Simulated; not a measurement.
Consider ClH4NSi···CH4.

```xyz
12

Si   -1.4605    1.3492   -0.9976
C     1.2376   -1.7597    1.0514
H    -1.5538    1.1319   -2.4564
H    -2.1343    2.5847   -0.5456
Cl   -2.5097   -0.2155   -0.1310
H     0.2187   -1.3805    0.9808
N     0.1822    1.4435   -0.5681
H     1.3041   -2.4781    1.8681
H     1.9262   -0.9360    1.2426
H     1.5088   -2.2520    0.1173
H     0.8345    0.7577   -0.9149
H     0.4462    1.7545    0.3533
```

The product side of a reaction path; geometry: PBE0-D4/def2-TZVP.

These are results of RKS PBE0-D4/def2-TZVPP, not measurements.

What will maps of the electron density and electron localisation function show?

Answer. Si–N (1.70 Å): the density is about 1.2 e/Å³ at the midpoint; the ELF peaks at about 0.90 between the atoms (a polar covalent bond).
Si–Cl (2.07 Å): the density is about 0.88 e/Å³ at the midpoint; the ELF peaks at about 0.85 between the atoms, as expected for a shared but strongly polarised pair.

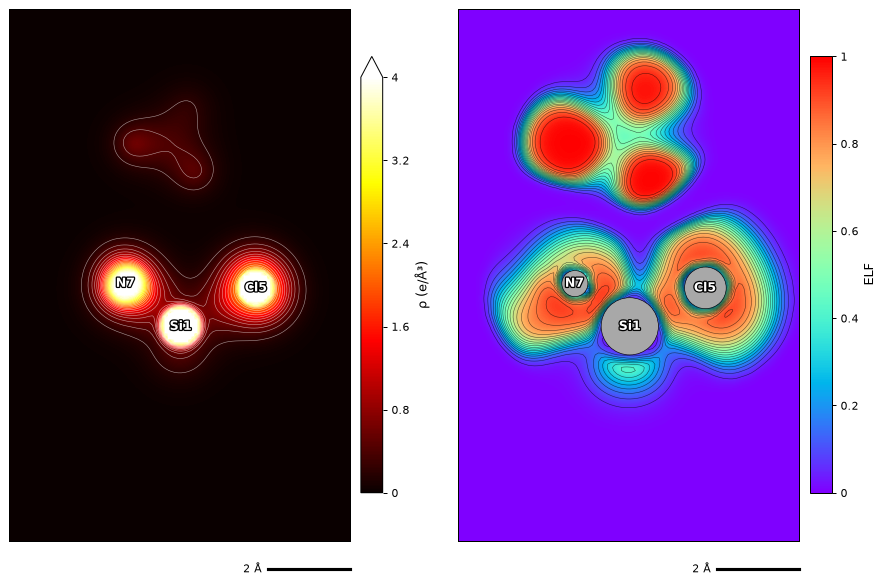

Computed electron density and electron localisation function on the plane of atoms Cl5, Si1 and N7, in this order. Grey discs cover the atomic cores in the ELF map. 

Timing: the PBE0-D4/def2-TZVPP run behind this (12 atoms in its input) took 2.5 s of wall time on 4 threads of Arm Neoverse V2. Command: `dft run in.yaml --threads 4 --pin off --events-out ev --progress --plain --max-ram 9574MiB`. The host was shared with other jobs. The program was a development build.
